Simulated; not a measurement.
# Surface bands of Ge(111)-(1x1)-In, H3 site, H below

Wanted: the surface levels of Ge(111)-(1x1)-In, H3 site, H below, and its levels against the vacuum.

Main program and level: unnamed code; plane-wave DFT, PBEsol, built-in PAW, in the first sound run; inputs show where later runs differ.

### Step 1. The starting structure

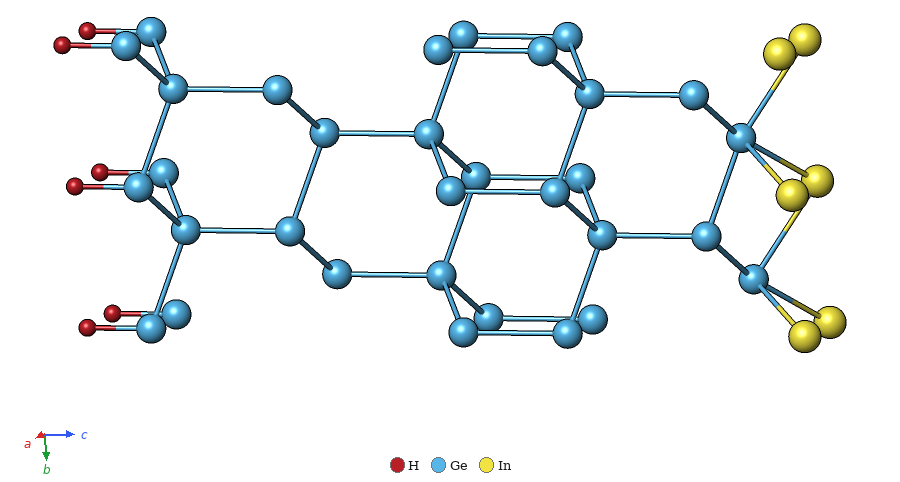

The cell as given, from the side, with the c axis across the page (hydrogen red, germanium blue, indium yellow). 1×2×1 cells are drawn. Bonds to atoms that aren't drawn are left out. Some periodic images of atoms are drawn too.

The cell holds 12 atoms: 1 H, 10 Ge and 1 In. Cell: a = 4.002 Å, b = 4.002 Å, c = 34.888 Å, α = 90.0°, β = 90.0°, γ = 120.0°. Vacuum lies along c.

### Step 2. Relaxing the slab

The structure is relaxed first, because levels and dipoles at a surface follow the positions of the outer atoms.

input.yaml

```yaml
crystal:
  lattice:
    - [4.00222438, 0.0, 0.0]
    - [-2.00111219, 3.46602799, 0.0]
    - [0.0, 0.0, 34.8881607254]
  atoms:
    - { symbol: H, position: [0.0, 0.0, 0.2579671675] }
    - { symbol: Ge, position: [0.0, 0.0, 0.3009616954] }
    - { symbol: Ge, position: [0.66666667, 0.33333333, 0.3243779665] }
    - { symbol: Ge, position: [0.66666667, 0.33333333, 0.3946267799] }
    - { symbol: Ge, position: [0.33333333, 0.66666667, 0.418043051] }
    - { symbol: Ge, position: [0.33333333, 0.66666667, 0.4882918644] }
    - { symbol: Ge, position: [0.0, 0.0, 0.5117081356] }
    - { symbol: Ge, position: [0.0, 0.0, 0.581956949] }
    - { symbol: Ge, position: [0.66666667, 0.33333333, 0.6053732201] }
    - { symbol: Ge, position: [0.66666667, 0.33333333, 0.6756220335] }
    - { symbol: Ge, position: [0.33333333, 0.66666667, 0.6990383046] }
    - { symbol: In, position: [0.0, 0.0, 0.7420328325] }
kpoints:
  mp_grid: { grid: [12, 12, 1] }
hamiltonian:
  xc: pbesol
scf:
  occupations: { method: fermi_dirac, width: 0.1 }
  convergence: { dr2_threshold: 1.0e-08 }
efield:
  axis: 3
  dipole_correction: true
  ramp_position: 0.97
  ramp_width: 0.06
relax:
  f_tol: 0.01
  max_steps: 60
  constraints: [{ sites: [1, 2, 3, 4] }]
output:
  write_potential: true
  write_density: true
  volumetric_format: npy
```

Started as:

```
$ dft run input.yaml --threads 4 --pin off --max-ram 12288MiB --backend cpu --events-out ev --progress --plain --runs-dir out
```

Numbers of over 12 decimals in the logs are rounded to 6 here.

What it wrote:

```text
Engine: dft, x86_64-unknown-linux-gnu
Pseudopotentials: kind: paw
Pseudopotential: H, paw, valence charge 1, recommended cutoff 420 eV (normal), H.paw
Pseudopotential: Ge, paw, valence charge 14, recommended cutoff 420 eV (normal), Ge.paw
Pseudopotential: In, paw, valence charge 13, recommended cutoff 420 eV (normal), In.paw
Functional definition: PBEsol
  exchange = pbesol_x
  correlation = pbesol_c
Crystal: 12 atoms, lattice volume = 483.962 Å³
Basis set: ecut = 420 eV, 9513 PW (Γ), exchange–correlation on 54×54×480 points (8 copies of the dense FFT grid, shifted against one another)
Bands: 93, of which v1, the nominal top of the filled ones, is band 77 counted from 1 (76 counted from 0)
Symmetry: 6 space group operations
Space group: P3m1 (ITA 156), of the structure as read, at distance tolerance 7.9e-5 Å
k-points: 19 of 144 (time reversal used)
Non-local potential: H, projectors of the file, l = 0: 2, l = 1: 1
Non-local potential: Ge, projectors of the file, l = 0: 2, l = 1: 2, l = 2: 3, l = 3: 1
Non-local potential: In, projectors of the file, l = 0: 2, l = 1: 2, l = 2: 2, l = 3: 2
PAW form: soft (Blöchl's): semilocal exchange-correlation on the pseudo side does not see the compensation charge
PAW frozen core: Ge, regenerated for the run's functional, and the local potential with it (the file was generated under x = pbe(κ = 0.804, μ = 0.219515), c = pbe(β = 0.066725))
PAW frozen core: In, regenerated for the run's functional, and the local potential with it (the file was generated under x = pbe(κ = 0.804, μ = 0.219515), c = pbe(β = 0.066725))
PAW one-centre angular grid: H, 110 points (default); XC on 64 Gauss nodes
PAW one-centre angular grid: Ge, 590 points (default); XC on 64 Gauss nodes
PAW one-centre angular grid: In, 590 points (default); XC on 64 Gauss nodes
Initial density: superposition of atomic densities (neutral atoms: chi_scale 0, normalization atom), corrected by the library's trained network
Initial wavefunctions: pseudopotential atomic-orbital guess
Functional: x = pbesol(κ = 0.804, μ = 0.123457), c = pbesol(β = 0.046)
SCF iter   1: F=—  HF=-48074.488736 eV  |F-HF|=—  |Δ(HF+E_count)|=         —  Δρ=2.53e-3  dr2=2.42e-1  ethr=1.77e-3  p=0.049 e·Å  D=1.85e-2 V/Å  ΔV_dip=-0.65 eV  dr2_dipole=2.76e-2  V_vac-E_F(+/−)=3.51/4.15 eV  ⟨swp⟩=6.9  Hψ=6574  notcnv=0  defer=27
efield: sawtooth ramp at fractional position 0.9700 (set: `efield.ramp_position`, or a place that a band, a saddle search or an elastic batch's reference lends), width 0.0600; the density the first Hamiltonian is built on has a dipole p = 0.049 e·Å; the dipole correction subtracts the counter field D = 1.85e-2 V/Å, which shifts the + side's vacuum level by -0.65 eV against the − side's; the planar-averaged density in the ramp window peaks in size at 2.4e-5 e/Å³
preconditioner: auto → LDOS  [metal: Δε(μ)=0.025 eV  Ē_g=21.573 eV  σ=0.100 eV  W_gap=0.06  n_scr=114 (ndim 8)  ℏωp=20.9 eV  f_vac=0.466  D(μ)=1.87/eV (n_scr^D=8)  β→1.0]
SCF iter   2: F=—  HF=-48074.472603 eV  |F-HF|=—  |Δ(HF+E_count)|=   1.61e-2  Δρ=1.31e-3  dr2=1.05e-1  ethr=1.57e-4  p=0.042 e·Å  D=1.57e-2 V/Å  ΔV_dip=-0.55 eV  dr2_dipole=2.24e-2  V_vac-E_F(+/−)=3.58/4.13 eV  ⟨swp⟩=2.2  Hψ=2523  notcnv=0  defer=58
SCF iter   3: F=—  HF=-48074.465517 eV  |F-HF|=—  |Δ(HF+E_count)|=   7.09e-3  Δρ=7.86e-4  dr2=4.86e-2  ethr=6.82e-5  p=0.016 e·Å  D=6.10e-3 V/Å  ΔV_dip=-0.21 eV  dr2_dipole=2.16e-3  V_vac-E_F(+/−)=3.57/3.78 eV  ⟨swp⟩=2.5  Hψ=2561  notcnv=0  defer=59
SCF iter   4: F=—  HF=-48074.460238 eV  |F-HF|=—  |Δ(HF+E_count)|=   5.28e-3  Δρ=2.81e-4  dr2=2.65e-3  ethr=3.16e-5  p=0.030 e·Å  D=1.13e-2 V/Å  ΔV_dip=-0.39 eV  dr2_dipole=2.39e-6  V_vac-E_F(+/−)=3.57/3.97 eV  ⟨swp⟩=1.4  Hψ=2043  notcnv=0  defer=49
SCF iter   5: F=—  HF=-48074.459925 eV  |F-HF|=—  |Δ(HF+E_count)|=   3.13e-4  Δρ=1.06e-4  dr2=3.71e-4  ethr=1.72e-6  p=0.027 e·Å  D=1.01e-2 V/Å  ΔV_dip=-0.35 eV  dr2_dipole=1.94e-6  V_vac-E_F(+/−)=3.57/3.92 eV  ⟨swp⟩=2.0  Hψ=2013  notcnv=0  defer=49
SCF iter   6: F=—  HF=-48074.459874 eV  |F-HF|=—  |Δ(HF+E_count)|=   5.11e-5  Δρ=4.30e-5  dr2=1.77e-5  ethr=2.41e-7  p=0.028 e·Å  D=1.05e-2 V/Å  ΔV_dip=-0.37 eV  dr2_dipole=1.71e-6  V_vac-E_F(+/−)=3.57/3.94 eV  ⟨swp⟩=2.0  Hψ=1990  notcnv=0  defer=49
SCF iter   7: F=—  HF=-48074.459709 eV  |F-HF|=—  |Δ(HF+E_count)|=   1.65e-4  Δρ=1.81e-5  dr2=2.72e-6  ethr=1.15e-8  p=0.028 e·Å  D=1.05e-2 V/Å  ΔV_dip=-0.36 eV  dr2_dipole=1.86e-9  V_vac-E_F(+/−)=3.57/3.94 eV  ⟨swp⟩=2.1  Hψ=2136  notcnv=0  defer=49
SCF iter   8: F=—  HF=-48074.459769 eV  |F-HF|=—  |Δ(HF+E_count)|=   6.00e-5  Δρ=6.93e-6  dr2=3.19e-7  ethr=1.76e-9  p=0.028 e·Å  D=1.05e-2 V/Å  ΔV_dip=-0.37 eV  dr2_dipole=6.47e-9  V_vac-E_F(+/−)=3.57/3.94 eV  ⟨swp⟩=2.0  Hψ=2021  notcnv=0  defer=51
SCF iter   9: F=—  HF=-48074.459769 eV  |F-HF|=—  |Δ(HF+E_count)|=   3.66e-7  Δρ=2.26e-6  dr2=4.21e-8  ethr=2.07e-10  p=0.028 e·Å  D=1.05e-2 V/Å  ΔV_dip=-0.37 eV  dr2_dipole=1.75e-9  V_vac-E_F(+/−)=3.57/3.94 eV  ⟨swp⟩=2.0  Hψ=2246  notcnv=0  defer=51
SCF iter  10: F=-48074.459770 eV  HF=-48074.459770 eV  |F-HF|=7.80e-9  |Δ(HF+E_count)|=   1.90e-8  Δρ=6.58e-7  dr2=3.58e-9  ethr=6.49e-12  p=0.028 e·Å  D=1.05e-2 V/Å  ΔV_dip=-0.37 eV  dr2_dipole=3.00e-10  V_vac-E_F(+/−)=3.57/3.94 eV  ⟨swp⟩=8.8  Hψ=11426  notcnv=0
SCF 1 converged in 10 iterations: F = -48074.459770 eV  dr2 = 3.58e-9
  greatest PAW one-centre occupation: 0.998 electrons in one spin orbital (limit 2), on the Ge atom at site 9 (counted from 0), in its partial waves of l = 2
relax step   1: F+E_penalty+E_count = -48074.45976951 eV  Δ(F+E_penalty+E_count) = +0.000e0 eV  max|allowed force component| = 1.277e0 eV/Å  Δτ_max = 0.0000 Å  (10 SCF iters, accepted)
Initial density: handed on by an earlier stage of this run
Initial wavefunctions: those handed on with the density
iter 1 solved again at ethr=2.92e-5 eV; its pass at ethr=3.10e-3 eV (dr2=4.49e-2 eV) is discarded
SCF iter   1: F=—  HF=-48074.750425 eV  |F-HF|=—  |Δ(HF+E_count)|=         —  Δρ=2.48e-3  dr2=3.89e-2  ethr=2.92e-5  p=0.028 e·Å  D=1.05e-2 V/Å  ΔV_dip=-0.37 eV  dr2_dipole=6.24e-3  V_vac-E_F(+/−)=3.60/3.97 eV  ⟨swp⟩=1.9  Hψ=6167  notcnv=0  defer=41
[...]
SCF 3 converged in 9 iterations: F = -48074.849371 eV  dr2 = 2.94e-9
relax step   3: F+E_penalty+E_count = -48074.84937092 eV  Δ(F+E_penalty+E_count) = -1.048e-1 eV  max|allowed force component| = 2.791e-1 eV/Å  Δτ_max = 0.1946 Å  (9 SCF iters, accepted)
[...]
relax step   4: F+E_penalty+E_count = -48074.88063522 eV  Δ(F+E_penalty+E_count) = -3.126e-2 eV  max|allowed force component| = 1.002e-1 eV/Å  Δτ_max = 0.1910 Å  (9 SCF iters, accepted)
[...]
relax step   5: F+E_penalty+E_count = -48074.88490032 eV  Δ(F+E_penalty+E_count) = -4.265e-3 eV  max|allowed force component| = 2.540e-2 eV/Å  Δτ_max = 0.0850 Å  (8 SCF iters, accepted)
SCF iter   1: F=—  HF=-48074.885121 eV  |F-HF|=—  |Δ(HF+E_count)|=         —  Δρ=2.07e-4  dr2=1.28e-4  ethr=5.93e-7  p=0.036 e·Å  D=1.33e-2 V/Å  ΔV_dip=-0.46 eV  dr2_dipole=4.38e-6  V_vac-E_F(+/−)=3.76/4.22 eV  ⟨swp⟩=3.0  Hψ=3187  notcnv=0  defer=51
efield: sawtooth ramp at fractional position 0.9700 (set: `efield.ramp_position`, or a place that a band, a saddle search or an elastic batch's reference lends), width 0.0600; the density the first Hamiltonian is built on has a dipole p = 0.036 e·Å; the dipole correction subtracts the counter field D = 1.33e-2 V/Å, which shifts the + side's vacuum level by -0.46 eV against the − side's; the planar-averaged density in the ramp window peaks in size at 2.7e-5 e/Å³
preconditioner: auto → LDOS  [metal: Δε(μ)=0.184 eV  Ē_g=21.489 eV  σ=0.100 eV  W_gap=0.41  n_scr=114 (ndim 8)  ℏωp=20.9 eV  f_vac=0.444  D(μ)=1.41/eV (n_scr^D=8)  β→1.0]
SCF iter   2: F=—  HF=-48074.885115 eV  |F-HF|=—  |Δ(HF+E_count)|=   5.96e-6  Δρ=4.38e-5  dr2=3.60e-5  ethr=8.30e-8  p=0.036 e·Å  D=1.34e-2 V/Å  ΔV_dip=-0.47 eV  dr2_dipole=1.85e-8  V_vac-E_F(+/−)=3.75/4.22 eV  ⟨swp⟩=2.0  Hψ=2550  notcnv=0  defer=51
SCF iter   3: F=—  HF=-48074.884941 eV  |F-HF|=—  |Δ(HF+E_count)|=   1.74e-4  Δρ=2.81e-5  dr2=2.78e-5  ethr=2.34e-8  p=0.036 e·Å  D=1.33e-2 V/Å  ΔV_dip=-0.46 eV  dr2_dipole=3.89e-7  V_vac-E_F(+/−)=3.75/4.22 eV  ⟨swp⟩=2.5  Hψ=3203  notcnv=0  defer=51
SCF iter   4: F=—  HF=-48074.884931 eV  |F-HF|=—  |Δ(HF+E_count)|=   9.38e-6  Δρ=1.26e-5  dr2=2.93e-6  ethr=1.81e-8  p=0.036 e·Å  D=1.33e-2 V/Å  ΔV_dip=-0.47 eV  dr2_dipole=2.01e-8  V_vac-E_F(+/−)=3.75/4.22 eV  ⟨swp⟩=2.0  Hψ=1928  notcnv=0  defer=51
SCF iter   5: F=—  HF=-48074.884984 eV  |F-HF|=—  |Δ(HF+E_count)|=   5.26e-5  Δρ=3.17e-6  dr2=2.24e-7  ethr=1.90e-9  p=0.036 e·Å  D=1.34e-2 V/Å  ΔV_dip=-0.47 eV  dr2_dipole=2.32e-8  V_vac-E_F(+/−)=3.75/4.22 eV  ⟨swp⟩=2.0  Hψ=2229  notcnv=0  defer=51
SCF iter   6: F=—  HF=-48074.884984 eV  |F-HF|=—  |Δ(HF+E_count)|=   2.74e-8  Δρ=8.54e-7  dr2=3.10e-8  ethr=1.45e-10  p=0.036 e·Å  D=1.34e-2 V/Å  ΔV_dip=-0.47 eV  dr2_dipole=1.34e-12  V_vac-E_F(+/−)=3.75/4.22 eV  ⟨swp⟩=2.0  Hψ=2022  notcnv=0  defer=51
SCF iter   7: F=-48074.884984 eV  HF=-48074.884984 eV  |F-HF|=1.60e-9  |Δ(HF+E_count)|=   3.18e-9  Δρ=3.15e-7  dr2=1.28e-9  ethr=6.49e-12  p=0.036 e·Å  D=1.34e-2 V/Å  ΔV_dip=-0.47 eV  dr2_dipole=6.58e-10  V_vac-E_F(+/−)=3.75/4.22 eV  ⟨swp⟩=8.1  Hψ=10048  notcnv=0
SCF 6 converged in 7 iterations: F = -48074.884984 eV  dr2 = 1.28e-9
relax step   6: F+E_penalty+E_count = -48074.88498377 eV  Δ(F+E_penalty+E_count) = -8.346e-5 eV  max|allowed force component| = 2.358e-3 eV/Å  Δτ_max = 0.0080 Å  (7 SCF iters, accepted)
NSCF: frozen V_eff on 19 k-points
the band table was solved once a step of the walk had ended and its energy, with any forces and stress, was formed, with the checks that follow a solve (8212 applications of the Hamiltonian). They found nothing against the state; the energy, forces and stress were not computed again (output.eigenvalues in the input reference)
WARN: The output density's exchange-correlation potential varies sharply where the density is thin. Do not read a vacuum level from v_tot or v_xc, or from such a field of the output density. On a cell that repeats whose density bears no net charge and no dipole along the vacuum's axis use v_es (v_loc + v_h of the components); under efield.dipole_correction with no amplitude use v_es + v_field, which holds any externa [...]
SCF converged after 7 iterations
Free energy (F): -48074.884984 eV
Harris-Foulkes:  -48074.884984 eV  (|F-HF|=1.60e-9)
Internal energy: -48074.835469 eV  (E = F + TS)
E sigma→0 (E₀):  -48074.860227 eV
Entropy (-TS):   -0.049514 eV (-4.126 meV/atom)
Fermi energy:    2.626026 eV
Dipole field:    D = 0.013337 V/Å  (p = 0.035670 e·Å, saw-weighted, corrected)
Work function:   Φ+ = 3.7539 eV   Φ− = 4.2193 eV
Levels:          The Fermi level and band energies are counted from a zero that moves with the ramp; work functions are not
--- Per-component energies (eV) ---
  E_band       = -2442.584301
  E_kinetic    = 1366.729742
  E_local      = -236701.065560  (includes V_loc(G=0)·N_el)
  E_nonlocal   = 4569.436198
  E_hartree    = 116254.462011
  E_xc         = -970.874895
  E_vxc        = -756.713610  (∫ρ·V_xc dr)
  E_paw        = -23870.755480  (= ΣΔE_a)
  E_vpaw       = -3428.361581  (= ΣTr[D̂ρ^β])
  E_aug_tail   = 0.002107  (compensation charges beyond the density's cutoff)
  E_efield     = 0.000238  (sawtooth field / dipole correction)
  E_vefield    = -1.532222  (∫n·V_field dr)
  E_ewald      = 91267.814904
  E_core_change = 9.415265  (= ΣΔE_core)
  E_smearing   = -0.049514  (= −TS)
  E_closure    = 0.000000  (closes the sum)
  Σ components = -48074.884984   (vs F -48074.884984, Δ=0.00e0)
--- Forces (eV/Å), atoms counted from 1 ---
  atom   1  H      0.00000000    -0.00000000     0.00000594
  atom   2  Ge     0.00000000     0.00000000     0.20330007
  atom   3  Ge     0.00000000    -0.00000000    -0.15149923
  atom   4  Ge     0.00000000     0.00000000    -0.09566374
  atom   5  Ge     0.00000000    -0.00000000     0.04567116
  atom   6  Ge     0.00000000     0.00000000    -0.00235793
  atom   7  Ge     0.00000000    -0.00000000     0.00124802
  atom   8  Ge    -0.00000000     0.00000000    -0.00049946
  atom   9  Ge     0.00000000    -0.00000000    -0.00059658
  atom  10  Ge    -0.00000000     0.00000000     0.00076399
  atom  11  Ge    -0.00000000    -0.00000000     0.00012134
  atom  12  In     0.00000000    -0.00000000    -0.00048413
  max |Σ_I F_I| component: 9.46e-6 eV/Å
--- Band table (eV; the first three rows and the last of 19) ---
  k-point 0: bands = [... 73 lower, 2.2913, 2.3147, 2.5643, 2.5643, 2.8800, 3.0947, 3.2520, 3.4639, ... 12 higher]
  k-point 1: bands = [... 73 lower, 1.7854, 2.1394, 2.4309, 2.5113, 3.6331, 3.8091, 3.9244, 4.0613, ... 12 higher]
  k-point 2: bands = [... 73 lower, 1.4043, 1.7769, 2.0996, 2.3801, 3.4801, 4.1802, 4.2978, 4.3530, ... 12 higher]
  k-point 18: bands = [... 73 lower, 0.0372, 0.0846, 0.3757, 0.5728, 2.5777, 4.1061, 4.3332, 4.6382, ... 12 higher]
--- Relaxed structure (6 steps of the walk, 6 accepted, 0 SCFs on fresh bases) ---
  F+E_penalty+E_count = -48074.88498377 eV   max|allowed force component| = 2.358e-3 eV/Å
  atoms:
    - { symbol: H, position: [-3.0825983819538035e-17, 8.682232012152436e-18, 0.256438] }
    - { symbol: Ge, position: [-2.955454843283061e-17, 9.251858555775899e-18, 0.3009616954] }
    - { symbol: Ge, position: [0.666667, 0.333333, 0.3243779665] }
    - { symbol: Ge, position: [0.666667, 0.333333, 0.3946267799] }
    - { symbol: Ge, position: [0.333333, 0.666667, 0.418043051] }
    - { symbol: Ge, position: [0.333333, 0.666667, 0.488447] }
    - { symbol: Ge, position: [-2.921331506372553e-17, 9.40473740958512e-18, 0.512119] }
    - { symbol: Ge, position: [-2.8965938283106557e-17, 9.515566777707081e-18, 0.582665] }
    - { symbol: Ge, position: [0.666667, 0.333333, 0.606258] }
    - { symbol: Ge, position: [0.666667, 0.333333, 0.677158] }
    - { symbol: Ge, position: [0.333333, 0.666667, 0.705366] }
    - { symbol: In, position: [-1.3514198880722e-17, 1.643823150827134e-17, 0.761325] }
```

The job ended after 6.8 min (4 threads of AMD EPYC 7571, shared host; peak memory 1.6 GiB; 27 min of CPU time).

Step by step:

```
step  energy less that of the first step (eV)  largest force component (eV/Å)
   1                                   0.0000                          1.2767
   2                                  -0.2848                          0.7057
   3                                  -0.3896                          0.2791
   4                                  -0.4209                          0.1002
   5                                  -0.4251                          0.0254
   6                                  -0.4252                          0.0024
```

The run keeps the 6 symmetry operations that it works with, so distortions that break them were not tested.

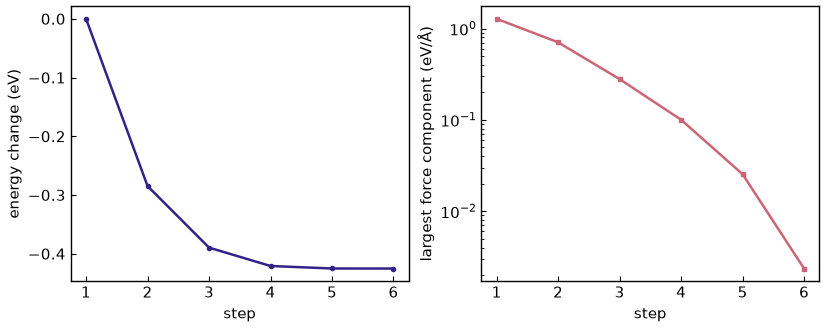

Energy and largest force along the relaxation.

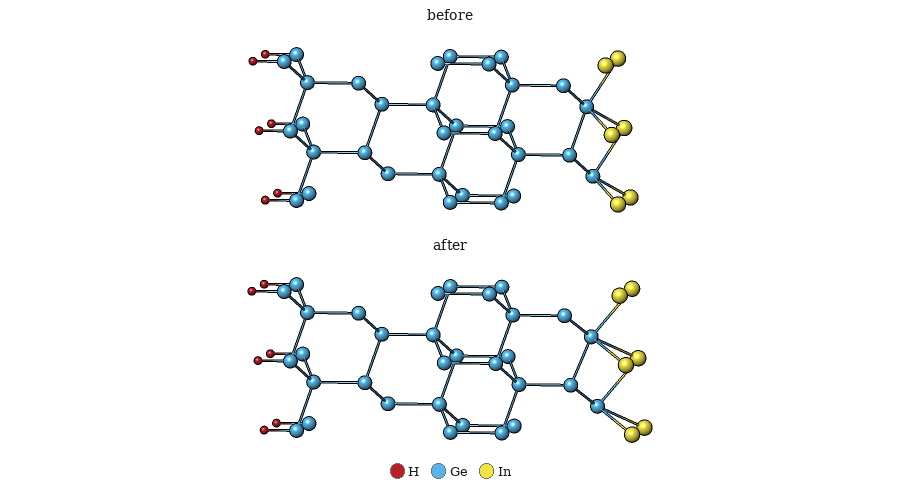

The structure before and after the relaxation, drawn at the same scale. Bonds to atoms that aren't drawn are left out.

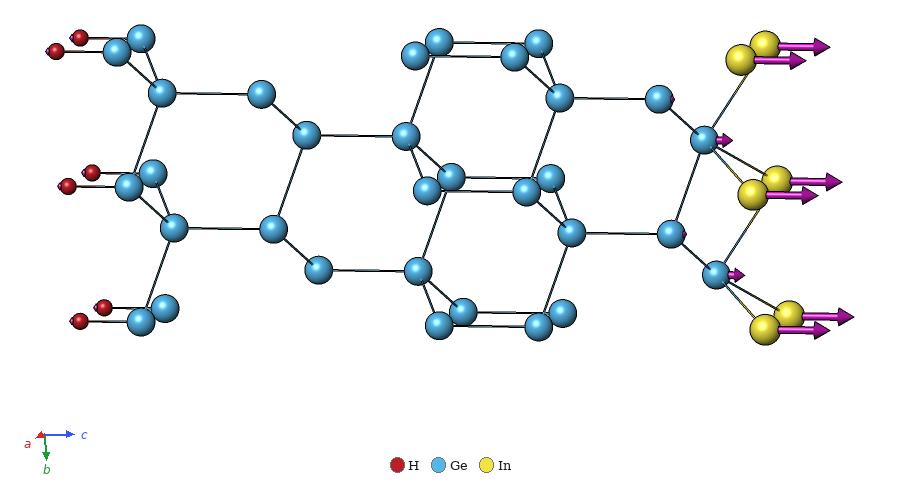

Displacements in the relaxation, exaggerated; the longest in the cell stands for 0.67 Å. Bonds to atoms that aren't drawn are left out. 1×2×1 cells are drawn. Some periodic images of atoms are drawn too.

The atoms that moved most (Å):

```csv
atom,dx,dy,dz,length
In12,0.000,0.000,0.673,0.673
Ge11,0.000,0.000,0.221,0.221
Ge10,0.000,0.000,0.054,0.054
H1,0.000,0.000,-0.053,0.053
Ge9,0.000,0.000,0.031,0.031
Ge8,0.000,0.000,0.025,0.025
Ge7,0.000,0.000,0.014,0.014
Ge6,0.000,0.000,0.005,0.005
```

Numbers from this step:

```yaml
energy_at_zero_smearing: -48074.8602 eV
work_function_upper_face: 3.754 eV
work_function_lower_face: 4.219 eV
dipole_along_the_normal: 0.03567 e·Å
step_between_the_vacuum_levels: -0.4654 eV
```

The relaxation took 6 steps and lowered the energy by 0.43 eV; the largest force on the free atoms ends at 0.0024 eV/Å.

The work function of the upper face is 3.75 eV.

[end of part 1 of 3]

[Logs are printed without paths, hosts, clocks, repeated set-up lines and the standing remarks that a program may print on its own settings, such as how far it seeks lower states.]

[Hosts, paths, dates, database ids (printed as entryN), source tags and the programs' standing remarks are cut or masked in the printed files.]

[Maps of the electrostatic potential energy from the program leave out the sawtooth potential of an applied field or a dipole correction, so their vacuum need not be flat; planar profiles and work functions include it.]
